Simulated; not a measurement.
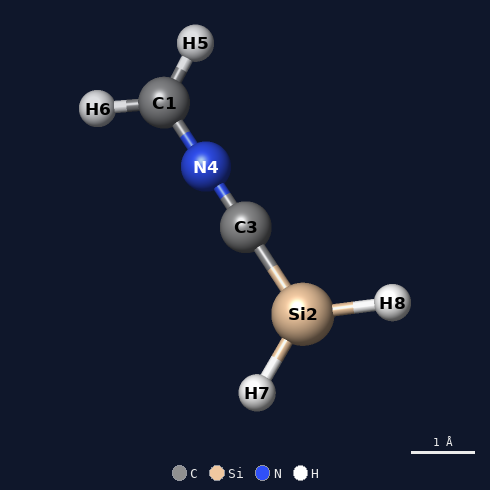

Numbered structure. Charge +1, singlet. The computed structure is the end point of a PBE0-D4/def2-TZVP optimisation. No frequency run is at hand to confirm it as a minimum.

What is the geometry at C3?

Answer. C3 has 2 neighbours (Si2 at 1.72, N4 at 1.20 Å); the arrangement is linear.

Describe the coordination of atom 4.

Answer. N4 has 2 neighbours (C1 at 1.26, C3 at 1.20 Å); the arrangement is linear.

How are the neighbours of atom 1 arranged?

Answer. C1 has 3 neighbours (N4 at 1.26, H5 at 1.09, H6 at 1.09 Å); the arrangement is trigonal planar.

What is the geometry at Si2?

Answer. Si2 has 3 neighbours (C3 at 1.72, H7 at 1.47, H8 at 1.47 Å); the arrangement is trigonal planar.

Time and hardware: the PBE0-D4/def2-TZVP run behind this (8 atoms in its input) needed 17 s (wall time) on 2 threads of AMD EPYC 7R43. The host was shared, and the program was a development build.
